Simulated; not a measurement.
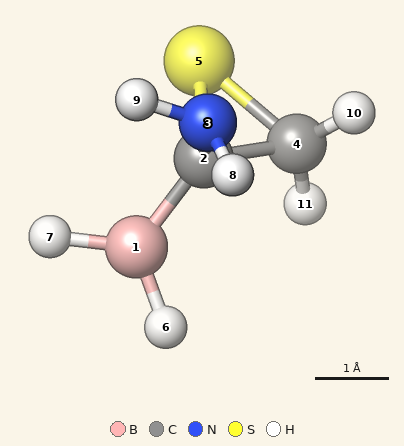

Figure 1. The input geometry (ball-and-stick view, seen at a tilt; atoms are numbered from 1 in the order of the input).

# Geometry relaxation of C2H6BNS

C2H6BNS, SMILES BC1(N)CS1, computed with RKS PBE/def2-SVP.

It belongs to a series of runs on one base structure; here: end point B relaxed. Figures and captions count atoms from 1; the log counts them from 0 in places.

Input:
```yaml
crystal:
  periodic: [false, false, false]
  atoms:
    - { symbol: B, position_ang: [-1.4302, -0.1737, 0.2246] }
    - { symbol: C, position_ang: [0.0813, 0.1536, 0.0474] }
    - { symbol: "N", position_ang: [0.41611, 1.5235, -0.19003] }
    - { symbol: C, position_ang: [1.15458, -0.59164, 0.78653] }
    - { symbol: S, position_ang: [1.05063, -1.01275, -0.99853] }
    - { symbol: H, position_ang: [-1.9373, -0.2878, 1.286] }
    - { symbol: H, position_ang: [-2.165, -0.1176, -0.7254] }
    - { symbol: H, position_ang: [0.11181, 2.12032, 0.58948] }
    - { symbol: H, position_ang: [-0.05968, 1.89439, -1.09565] }
    - { symbol: H, position_ang: [1.99016, -0.03711, 1.08058] }
    - { symbol: H, position_ang: [0.68012, -1.43292, 1.40939] }
basis:
  gaussian: { orbitals: def2-SVP }
hamiltonian:
  xc: pbe
relax:
  f_tol: 0.015
  max_steps: 40
```

Run as:
```bash
dft run input.yaml --threads 2 --pin off --max-ram 3072MiB --backend cpu --events-out ev --progress --plain --runs-dir out
```

Output:
```
The last accepted step is kept in [file] (removed where the run ends without a failure and the disk answers)
Engine: dft, x86_64-unknown-linux-gnu
Functional definition: PBE
  parameter kappa = 0.804
  parameter beta = 0.06672455060314922
  exchange = pbe_x(kappa = kappa, mu = beta*pi^2/3)
  correlation = pbe_c(beta = beta)
1195 factors; their error is unknown
mean field evaluation 1: about -15141.7762 eV, gradient 7.1e1 eV
mean field evaluation 2: about -15081.2503 eV, gradient 1.6e2 eV
mean field evaluation 4: about -15153.6711 eV, gradient 1.9e1 eV
mean field evaluation 8: about -15154.5791 eV, gradient 1.5e-1 eV
mean field evaluation 16: about -15154.5118 eV, gradient 4.8e-4 eV
mean field -15154.51180047 eV, -556.9180365704 hartree, gradient 5.6e-5 eV, S^2 0.000000; 0 other end points of the search recorded, 0 dependent functions left out
the calculation of the forces begins
reference -15154.51183548 eV, -556.9180378568 hartree; 23, 23 occupied and 81, 81 virtual orbitals, 1195 factors
relax step   1: F+E_penalty+E_count = -15154.51180047 eV  Δ(F+E_penalty+E_count) = +0.000e0 eV  max|allowed force component| = 3.261e0 eV/Å  Δτ_max = 0.0000 Å  (30 SCF iters, accepted)
these checks for a lower state are left out or cut short: starts, cluster_reference, orbital_swaps, neighbouring_geometries, increment
1195 factors; their error is unknown
mean field -15154.81031807 eV, -556.9290068898 hartree, gradient 1.4e-5 eV, S^2 0.000000; 0 other end points of the search recorded, 0 dependent functions left out
[... from here on the field's lines of each further geometry are left out, up to the last ...]
relax step   2: F+E_penalty+E_count = -15154.81031807 eV  Δ(F+E_penalty+E_count) = -2.985e-1 eV  max|allowed force component| = 1.089e0 eV/Å  Δτ_max = 0.1264 Å  (30 SCF iters, accepted)
relax step   3: F+E_penalty+E_count = -15154.87172381 eV  Δ(F+E_penalty+E_count) = -6.141e-2 eV  max|allowed force component| = 4.413e-1 eV/Å  Δτ_max = 0.1949 Å  (30 SCF iters, accepted)
relax step   4: F+E_penalty+E_count = -15154.98136626 eV  Δ(F+E_penalty+E_count) = -1.096e-1 eV  max|allowed force component| = 5.229e-1 eV/Å  Δτ_max = 0.1998 Å  (31 SCF iters, accepted)
relax step   5: F+E_penalty+E_count = -15155.11647944 eV  Δ(F+E_penalty+E_count) = -1.351e-1 eV  max|allowed force component| = 7.123e-1 eV/Å  Δτ_max = 0.1951 Å  (31 SCF iters, accepted)
relax step   6: F+E_penalty+E_count = -15155.30642443 eV  Δ(F+E_penalty+E_count) = -1.899e-1 eV  max|allowed force component| = 7.453e-1 eV/Å  Δτ_max = 0.1956 Å  (37 SCF iters, accepted)
relax step   7: F+E_penalty+E_count = -15155.50236903 eV  Δ(F+E_penalty+E_count) = -1.959e-1 eV  max|allowed force component| = 7.512e-1 eV/Å  Δτ_max = 0.1957 Å  (35 SCF iters, accepted)
relax step   8: F+E_penalty+E_count = -15155.55723925 eV  Δ(F+E_penalty+E_count) = -5.487e-2 eV  max|allowed force component| = 1.311e0 eV/Å  Δτ_max = 0.1952 Å  (38 SCF iters, accepted)
relax step   9: F+E_penalty+E_count = -15155.78273760 eV  Δ(F+E_penalty+E_count) = -2.255e-1 eV  max|allowed force component| = 1.345e0 eV/Å  Δτ_max = 0.1999 Å  (38 SCF iters, accepted)
relax step  10: F+E_penalty+E_count = -15155.80693088 eV  Δ(F+E_penalty+E_count) = -2.419e-2 eV  max|allowed force component| = 1.837e0 eV/Å  Δτ_max = 0.2000 Å  (37 SCF iters, accepted)
relax step  11: F+E_penalty+E_count = -15155.94720516 eV  Δ(F+E_penalty+E_count) = -1.403e-1 eV  max|allowed force component| = 1.970e0 eV/Å  Δτ_max = 0.1945 Å  (29 SCF iters, accepted)
relax step  12: F+E_penalty+E_count = -15156.03107295 eV  Δ(F+E_penalty+E_count) = -8.387e-2 eV  max|allowed force component| = 5.557e-1 eV/Å  Δτ_max = 0.1993 Å  (37 SCF iters, accepted)
relax step  13: F+E_penalty+E_count = -15155.96467218 eV  Δ(F+E_penalty+E_count) = +6.640e-2 eV  max|allowed force component| = 9.669e-1 eV/Å  Δτ_max = 0.2000 Å  (30 SCF iters, rejected (line search))
relax step  14: F+E_penalty+E_count = -15156.06322085 eV  Δ(F+E_penalty+E_count) = -3.215e-2 eV  max|allowed force component| = 1.879e-1 eV/Å  Δτ_max = 0.0786 Å  (30 SCF iters, accepted)
relax step  15: F+E_penalty+E_count = -15156.06462752 eV  Δ(F+E_penalty+E_count) = -1.407e-3 eV  max|allowed force component| = 7.528e-2 eV/Å  Δτ_max = 0.0152 Å  (31 SCF iters, accepted)
relax step  16: F+E_penalty+E_count = -15156.06498603 eV  Δ(F+E_penalty+E_count) = -3.585e-4 eV  max|allowed force component| = 1.530e-2 eV/Å  Δτ_max = 0.0104 Å  (32 SCF iters, accepted)
the calculation of the forces begins
reference -15156.06506702 eV, -556.9751180630 hartree; 23, 23 occupied and 81, 81 virtual orbitals, 1195 factors
relax step  17: F+E_penalty+E_count = -15156.06503337 eV  Δ(F+E_penalty+E_count) = -4.734e-5 eV  max|allowed force component| = 4.641e-3 eV/Å  Δτ_max = 0.0044 Å  (24 SCF iters, accepted)
```

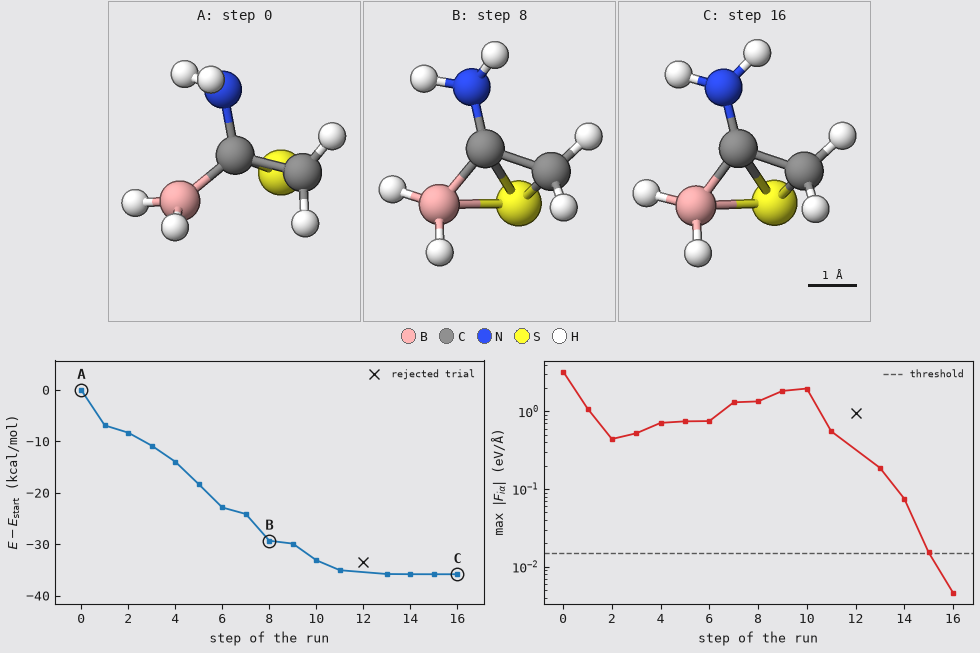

Figure 2. Frames of the relaxation (ball-and-stick view, seen on its broad side) above the curves, on which the letters mark them (the first geometry is step 0 here and step 1 in the log).

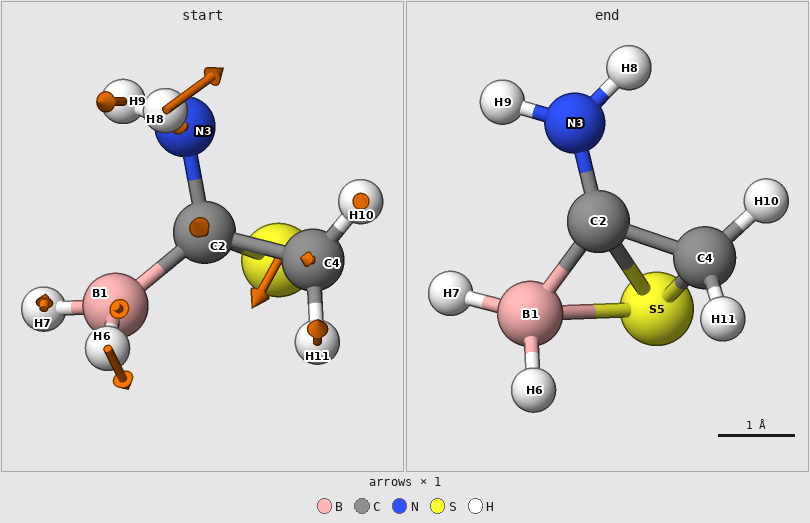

Figure 3. Before (left) and after (right) the relaxation, at one scale (ball-and-stick view, seen on its broad side). The orange arrows give the displacements, at true length. After 16 geometry steps the energy has fallen by 35.8 kcal/mol. The largest force component goes from 3.3 to 0.0046 eV/Å. The line search rejected the trial step at point 12 (counted from 0) and went back. The largest move after the best rigid fit is that of H8, 1.21 Å. By element the largest moves are H 1.21 Å, S 0.79 Å, C 0.46 Å, B 0.39 Å, N 0.33 Å. Distances before and after: B1–S5 2.890 → 2.049 Å, C2–S5 1.842 → 2.145 Å, C2–N3 1.430 → 1.336 Å, N3–H9 1.088 → 1.022 Å. New bonds form: B1–S5 (2.89 → 2.05 Å). Among the angles that change: B1–C2–S5 116.3° → 64.7°, B1–C2–C4 122.3° → 106.7°, N3–C2–S5 112.9° → 128.1°. (Atoms are counted from 1 in the order of the input.)

```
1195 factors; their error is unknown
mean field -15156.06503337 eV, -556.9751168266 hartree, gradient 1.6e-5 eV, S^2 0.000000; 1 other end points of the search recorded, 0 dependent functions left out
the calculation of the forces begins
reference -15156.06506702 eV, -556.9751180630 hartree; 23, 23 occupied and 81, 81 virtual orbitals, 1195 factors
Total energy: -15156.06506702 eV, -556.9751180630 hartree
Atom 0 at    -1.292212    -0.435954    -0.065171 Å, force     0.000401    -0.003914    -0.001055 eV/Å
Atom 1 at    -0.061673     0.464724     0.355187 Å, force     0.000533     0.000861    -0.002568 eV/Å
Atom 2 at     0.205779     1.722598    -0.007576 Å, force    -0.002210    -0.002265     0.002327 eV/Å
Atom 3 at     0.984172    -0.454180     0.862391 Å, force    -0.001319    -0.001217     0.003012 eV/Å
Atom 4 at     0.437841    -1.346558    -0.678907 Å, force     0.000703    -0.000230    -0.000071 eV/Å
Atom 5 at    -1.806472    -1.113513     0.813625 Å, force    -0.000529     0.000306     0.000618 eV/Å
Atom 6 at    -2.005465    -0.013376    -0.966170 Å, force    -0.001857     0.001660     0.000278 eV/Å
Atom 7 at     1.152675     2.108958     0.025469 Å, force     0.004641     0.001907    -0.000843 eV/Å
Atom 8 at    -0.482635     2.227714    -0.568800 Å, force    -0.001486     0.001176    -0.000370 eV/Å
Atom 9 at     2.037848    -0.106009     0.864601 Å, force     0.001167     0.000534     0.000241 eV/Å
Atom 10 at     0.722673    -1.016113     1.779720 Å, force    -0.000045     0.001183    -0.001569 eV/Å
Dipole moment:     0.578382     0.792588     0.151515 e Å
```

Trajectory as extended XYZ (Å, eV, eV/Å), 10 of the 17 frames kept, from step=1 to step=17:
```
11
Properties=species:S:1:pos:R:3:forces:R:3 step=1 energy=-15154.51180
B    -1.4302   -0.1737    0.2246    0.1248   0.3949  -0.8065
C     0.0813    0.1536    0.0474    0.7177  -0.4527   0.1865
N     0.4161    1.5235   -0.1900   -0.9804   1.3282  -1.9988
C     1.1546   -0.5916    0.7865   -3.2605  -2.2890  -0.3249
S     1.0506   -1.0128   -0.9985   -0.0483  -0.1542   0.0140
H    -1.9373   -0.2878    1.2860   -0.2290  -0.3015   0.9030
H    -2.1650   -0.1176   -0.7254   -0.1513   0.0391  -0.3675
H     0.1118    2.1203    0.5895   -0.0598   0.1263   0.0925
H    -0.0597    1.8944   -1.0957    0.7955  -0.6168   1.7398
H     1.9902   -0.0371    1.0806    1.8707   0.9251   0.8174
H     0.6801   -1.4329    1.4094    1.2206   1.0007  -0.2555
11
Properties=species:S:1:pos:R:3:forces:R:3 step=3 energy=-15154.87172
B    -1.4466   -0.1791    0.1478   -0.2553   0.3727   0.0609
C     0.0823    0.1531    0.0691   -0.0718   0.4206   0.1141
N     0.3835    1.5427   -0.2367    0.2645  -0.1789   0.3049
C     1.1366   -0.6006    0.8189    0.0811   0.1848  -0.1724
S     0.9577   -1.1309   -0.9341   -0.0325  -0.1355   0.0895
H    -1.9620   -0.5071    1.2248    0.1153  -0.1938  -0.4413
H    -2.1669    0.1539   -0.8147    0.3723  -0.2836   0.4183
H     0.1548    2.1510    0.5663    0.0681  -0.1404  -0.0425
H    -0.1693    1.8727   -1.0284   -0.2085   0.0534  -0.2530
H     2.0897   -0.0653    1.0346   -0.3141  -0.1246  -0.1040
H     0.8325   -1.3522    1.5667   -0.0191   0.0254   0.0255
11
Properties=species:S:1:pos:R:3:forces:R:3 step=5 energy=-15155.11648
B    -1.4359   -0.1990    0.1283    0.0894  -0.5206   0.1376
C     0.0611    0.2420    0.1206   -0.1625   0.7123  -0.0697
N     0.4397    1.5723   -0.3083   -0.2182  -0.3213   0.3030
C     1.0958   -0.5498    0.8308    0.1703   0.0703   0.3137
S     0.7861   -1.2289   -0.8362   -0.3584  -0.0442   0.0646
H    -1.9520   -0.8586    1.0485    0.3418   0.1377  -0.4861
H    -2.1224    0.2340   -0.7851   -0.0369  -0.0361   0.0735
H     0.4187    2.1609    0.5472    0.0503   0.0176  -0.4347
H    -0.2854    1.9237   -0.9614    0.2540   0.0178   0.3200
H     2.0766   -0.0489    0.9573   -0.0614  -0.1164  -0.1324
H     0.8102   -1.2094    1.6728   -0.0682   0.0827  -0.0894
11
Properties=species:S:1:pos:R:3:forces:R:3 step=6 energy=-15155.30642
B    -1.4146   -0.2465    0.0943    0.2824  -0.6515   0.2326
C     0.0445    0.3056    0.1728   -0.0501   0.7453  -0.0606
N     0.4674    1.5938   -0.3178   -0.6278  -0.2501   0.3284
C     1.0728   -0.5203    0.8508    0.0386  -0.0564   0.2617
S     0.6348   -1.2577   -0.7748   -0.3705   0.0424   0.0978
H    -1.8976   -1.0181    0.9490    0.3837   0.3316  -0.4785
H    -2.1183    0.2320   -0.7781   -0.0502  -0.0519  -0.0351
H     0.5232    2.2111    0.5190    0.0798  -0.0959  -0.4924
H    -0.2973    1.9582   -0.9257    0.4494  -0.0081   0.3881
H     2.0886   -0.0745    0.9022   -0.1326  -0.1580  -0.1088
H     0.7891   -1.1455    1.7227   -0.0028   0.1526  -0.1332
11
Properties=species:S:1:pos:R:3:forces:R:3 step=8 energy=-15155.55724
B    -1.3152   -0.4047   -0.0104   -0.2625   0.1059   0.4423
C    -0.0002    0.4433    0.2816    0.1354   0.3726  -0.5530
N     0.4471    1.6517   -0.3035   -0.8494   0.5210   1.3109
C     1.0037   -0.4746    0.8766    0.2807   0.0643  -0.2347
S     0.3226   -1.2713   -0.6818    0.8138  -0.2733  -0.0848
H    -1.7675   -1.1442    0.8737    0.0034   0.4260  -0.1235
H    -2.0446    0.0266   -0.8899   -0.0587  -0.0269   0.0043
H     0.8163    2.3080    0.4510   -0.2277  -0.9029  -1.1090
H    -0.3708    2.1145   -0.7600    0.6078  -0.1522   0.2850
H     2.0869   -0.1864    0.7826   -0.5239  -0.1681   0.1684
H     0.7143   -1.0245    1.7944    0.0811   0.0336  -0.1059
11
Properties=species:S:1:pos:R:3:forces:R:3 step=10 energy=-15155.80693
B    -1.2345   -0.4452   -0.0431   -1.3982  -0.4650  -1.0328
C    -0.0328    0.4402    0.2590    0.9258   1.8367   0.2109
N     0.2481    1.7295   -0.1408   -0.1614  -1.6008   0.8879
C     0.9671   -0.4939    0.8212    0.7970   0.1311  -0.0275
S     0.4231   -1.5433   -0.6262   -0.1594   0.6228   0.2138
H    -1.8320   -1.0591    0.8306    0.2102   0.1002   0.1846
H    -1.9533   -0.0182   -0.9387   -0.1101  -0.1190  -0.1244
H     1.0462    2.2633    0.2245    0.0775  -0.3987  -0.1870
H    -0.4899    2.3058   -0.5444   -0.2180  -0.1946  -0.1243
H     2.0213   -0.1535    0.7852    0.1600  -0.1123   0.0580
H     0.7293   -0.9872    1.7870   -0.1234   0.1996  -0.0593
11
Properties=species:S:1:pos:R:3:forces:R:3 step=12 energy=-15156.03107
B    -1.3047   -0.4474   -0.0561    0.2662   0.2358  -0.2177
C    -0.0622    0.4777    0.3165   -0.2405  -0.3842   0.2986
N     0.2198    1.7453   -0.0048   -0.3049  -0.5557   0.0415
C     0.9757   -0.4459    0.8481   -0.1851   0.0960  -0.0808
S     0.4484   -1.3198   -0.7201   -0.0462   0.0689   0.2538
H    -1.7774   -1.1186    0.8467    0.0335  -0.0546   0.0492
H    -2.0592   -0.0732   -0.9460    0.0478   0.0325   0.0105
H     1.1765    2.0691    0.0984    0.2316   0.3952  -0.1928
H    -0.4396    2.2382   -0.6073    0.1091   0.2248  -0.0113
H     2.0251   -0.0868    0.8718    0.0377  -0.0512  -0.0192
H     0.6901   -1.0003    1.7671    0.0506  -0.0076  -0.1318
11
Properties=species:S:1:pos:R:3:forces:R:3 step=13 energy=-15155.96467 accepted=F
B    -1.2853   -0.4391   -0.0778   -0.2791  -0.1349   0.2118
C    -0.0931    0.4713    0.4198    0.5829   0.0380  -0.5900
N     0.1966    1.7148    0.0349    0.1341   0.9669  -0.4815
C     0.9746   -0.4524    0.8704    0.1617  -0.1500   0.2489
S     0.4419   -1.3590   -0.6550   -0.1134   0.1166  -0.1275
H    -1.8092   -1.1300    0.7830   -0.0708  -0.0364   0.0115
H    -1.9965   -0.0083   -0.9744    0.0219   0.0333  -0.0253
H     1.1333    2.1225   -0.0894    0.2014  -0.5434   0.5583
H    -0.4433    2.2662   -0.5435   -0.5402  -0.4123   0.1081
H     2.0303   -0.1077    0.8677   -0.0583   0.0907   0.0084
H     0.7431   -1.0398    1.7785   -0.0401   0.0315   0.0772
11
Properties=species:S:1:pos:R:3:forces:R:3 step=15 energy=-15156.06463
B    -1.2916   -0.4398   -0.0664   -0.0186   0.0259   0.0024
C    -0.0644    0.4652    0.3562    0.0418  -0.0002  -0.0385
N     0.2050    1.7233   -0.0052    0.0753   0.0094   0.0175
C     0.9829   -0.4549    0.8607   -0.0014   0.0275   0.0100
S     0.4390   -1.3459   -0.6822   -0.0141   0.0014   0.0337
H    -1.8065   -1.1112    0.8172    0.0066  -0.0171  -0.0114
H    -2.0064   -0.0193   -0.9673   -0.0008  -0.0001   0.0027
H     1.1543    2.1076    0.0252   -0.0395  -0.0289   0.0129
H    -0.4779    2.2328   -0.5678   -0.0462  -0.0030  -0.0149
H     2.0363   -0.1053    0.8640   -0.0023   0.0000  -0.0016
H     0.7219   -1.0142    1.7799   -0.0008  -0.0151  -0.0129
11
Properties=species:S:1:pos:R:3:forces:R:3 step=17 energy=-15156.06503
B    -1.2922   -0.4360   -0.0652    0.0004  -0.0039  -0.0011
C    -0.0617    0.4647    0.3552    0.0005   0.0009  -0.0026
N     0.2058    1.7226   -0.0076   -0.0022  -0.0023   0.0023
C     0.9842   -0.4542    0.8624   -0.0013  -0.0012   0.0030
S     0.4378   -1.3466   -0.6789    0.0007  -0.0002  -0.0001
H    -1.8065   -1.1135    0.8136   -0.0005   0.0003   0.0006
H    -2.0055   -0.0134   -0.9662   -0.0019   0.0017   0.0003
H     1.1527    2.1090    0.0255    0.0046   0.0019  -0.0008
H    -0.4826    2.2277   -0.5688   -0.0015   0.0012  -0.0004
H     2.0378   -0.1060    0.8646    0.0012   0.0005   0.0002
H     0.7227   -1.0161    1.7797    0.0000   0.0012  -0.0016
```

Key numbers:

| quantity | value |
| --- | --- |
| outcome | converged |
| total energy | −15156.0651 eV |
| mean-field energy | −15156.0651 eV |
| largest force (length of the vector) at the end | 0.005 eV/Å |
| hardware | 2 threads of Intel Xeon (Granite Rapids), 16 GiB of memory available, shared host |
| wall time | 20 s (CPU time 38 s) |
| peak memory | 0.17 GiB |
